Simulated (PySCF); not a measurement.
**Excited-state calculation, with input and output: C$_{4}$H$_{6}$F$_{4}$Si**

The run: excited-state calculation of C$_{4}$H$_{6}$F$_{4}$Si. Method and program: TDDFT CAM-B3LYP/def2-SVPD, vertical, gas phase, core orbitals frozen in the response (PySCF 2.14.0).

The geometry comes from this level: GFN2-xTB. It belongs to a series of runs on one base structure; here: SiH2 inserted into a C-C bond.

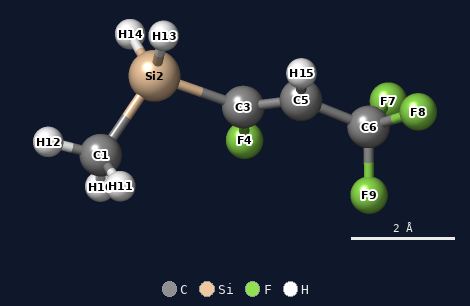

**Figure 1.** The structure as given in the input (ball-and-stick view, seen at a tilt; atoms are numbered from 1 in the order of the input).

## Input
```
{"job": {"kind": "uv", "xc": "CAM-B3LYP", "basis": "def2-SVPD", "nstates": 8, "ntriplets": 3}, "charge": 0, "multiplicity": 1}
C     -2.501304    -0.393677     0.772955
Si    -1.532190     0.453882    -0.616642
C      0.265425    -0.174689    -0.472899
F      0.394059    -1.493730    -0.694871
C      1.346877     0.534678    -0.173636
C      2.723147    -0.046415    -0.063677
F      3.144871    -0.624686    -1.200637
F      3.629354     0.898478     0.237377
F      2.822899    -0.981779     0.897074
H     -2.425041    -1.475928     0.698795
H     -2.128385    -0.103886     1.752438
H     -3.554764    -0.133546     0.730689
H     -1.467551     1.908571    -0.469836
H     -1.995878     0.049068    -1.944234
H      1.274067     1.591648     0.008227
```

The first line tells a small driver script what to run in PySCF; the rest is the geometry in Å.

Hardware: 1 CPU thread, shared host.

Launched with:
```bash
OMP_NUM_THREADS=1 python <driver script> task.json out
```

## Output
```
coarse grid: 14032 points
cycle   1  E = -843.9459149646  dE =  1.240e+00  |g| = 9.935e-01  |ddm| = 4.910e+00
cycle   2  E = -843.8882006337  dE =  5.771e-02  |g| = 1.238e+00  |ddm| = 2.155e+00
cycle   3  E = -844.1307889586  dE = -2.426e-01  |g| = 8.941e-02  |ddm| = 1.122e+00
cycle   4  E = -844.1320233102  dE = -1.234e-03  |g| = 4.130e-02  |ddm| = 1.470e-01
cycle   5  E = -844.1323765016  dE = -3.532e-04  |g| = 1.327e-02  |ddm| = 6.492e-02
cycle   6  E = -844.1324118635  dE = -3.536e-05  |g| = 2.583e-03  |ddm| = 1.750e-02
cycle   7  E = -844.1324134264  dE = -1.563e-06  |g| = 5.494e-04  |ddm| = 4.522e-03
final grid: 135408 points
cycle   8  E = -844.2463496076  dE = -3.219e-05  |g| = 5.047e-03  |ddm| = 7.144e-02
cycle   9  E = -844.2463481365  dE =  1.471e-06  |g| = 6.086e-03  |ddm| = 1.148e-02
cycle  10  E = -844.2463542896  dE = -6.153e-06  |g| = 4.369e-04  |ddm| = 4.594e-03
cycle  11  E = -844.2463543226  dE = -3.299e-08  |g| = 2.025e-04  |ddm| = 7.285e-04
cycle  12  E = -844.2463543315  dE = -8.899e-09  |g| = 4.271e-05  |ddm| = 2.994e-04
cycle  13  E = -844.2463543319  dE = -3.722e-10  |g| = 1.218e-05  |ddm| = 6.537e-05
```

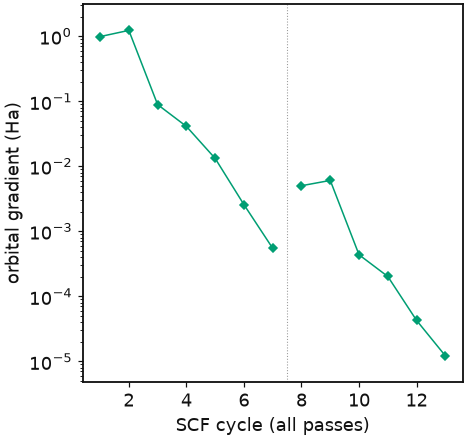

**Figure 2.** Convergence of the self-consistent field: orbital gradient against the SCF cycle. The dotted line marks the change from a coarse to the final integration grid. The first 7 cycles use a coarse grid, the final grid takes over at cycle 8, and the field converges after 13 cycles in all.

```
converged SCF energy = -844.2463543319

Static polarisability (au): isotropic 79.014, principal 67.773 70.786 98.483

Singlet excitations
state   eV       nm        f      main configurations
  1   6.9339    178.8   0.50138   H->L 0.95
  2   7.0032    177.0   0.00963   H-1->L 0.83, H-2->L 0.09
  3   7.5693    163.8   0.01369   H->L+1 0.59, H->L+2 0.24
  4   8.1540    152.1   0.00996   H->L+2 0.59, H->L+1 0.12
  5   8.3233    149.0   0.01859   H-2->L 0.55, H-3->L 0.29
  6   8.4794    146.2   0.01207   H-3->L 0.56, H-2->L 0.18
  7   8.5702    144.7   0.00086   H->L+4 0.22, H->L+3 0.21, H->L+5 0.17
  8   8.6654    143.1   0.00050   H->L+3 0.53, H->L+5 0.15, H->L+1 0.10

Triplet excitations (Tamm-Dancoff, eV): 4.1327 6.3466 7.3518
```

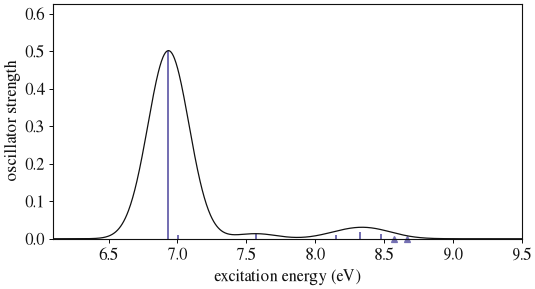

**Figure 3.** Computed excitations as sticks (degenerate states added up, dark ones marked on the axis), with a Gaussian envelope of 0.35 eV full width at half maximum, scaled to the tallest. Of the 8 states the lowest lies at 6.93 eV (f = 0.501); the strongest line is at 6.93 eV, or 179 nm (f = 0.501).

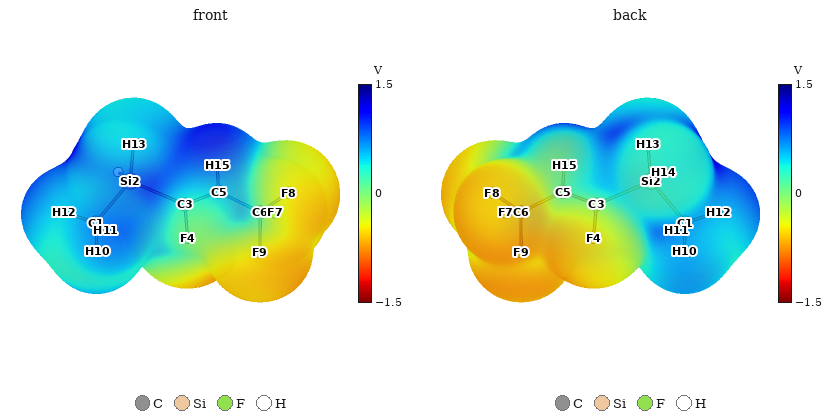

**Figure 4.** The electrostatic potential painted on the density surface at 0.001 e/bohr³, seen face on and from behind; the colour scale runs from red (negative) to blue (positive). Its dipole moment is 4.12 D.

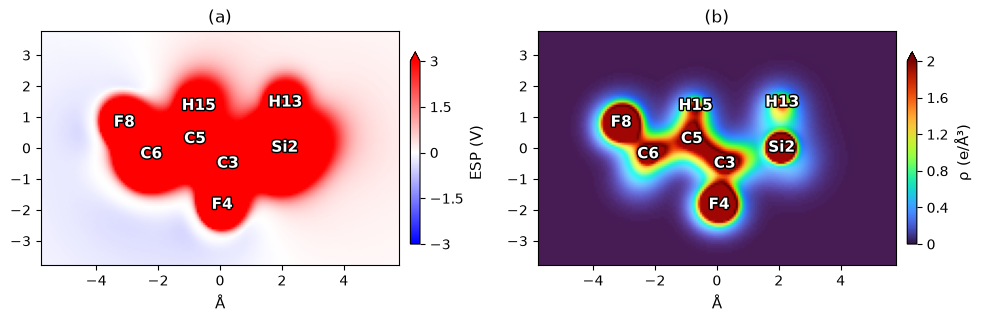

**Figure 5.** (a) molecular electrostatic potential; (b) total electron density on the plane of atoms C3, C5 and H15. C–F (1.34 Å): ρ is about 2.4 e/Å³ halfway. C–Si (1.91 Å): ρ is about 0.94 e/Å³ halfway. C–H (1.07 Å): ρ is about 2 e/Å³ halfway. C–C (1.50 Å): ρ is about 1.8 e/Å³ halfway.

## Key numbers

```tsv
quantity	value
outcome	converged
total energy	−844.246354 hartree
HOMO	−9.77 eV
LUMO	−0.05 eV
dipole moment	4.12 D
mean polarisability	79.01 a.u.
lowest singlet excitation	6.93 eV
wall time	2.5 min
peak memory	1.1 GiB
```

Hardware: one thread of Arm Neoverse N1. The machine was shared with other jobs.
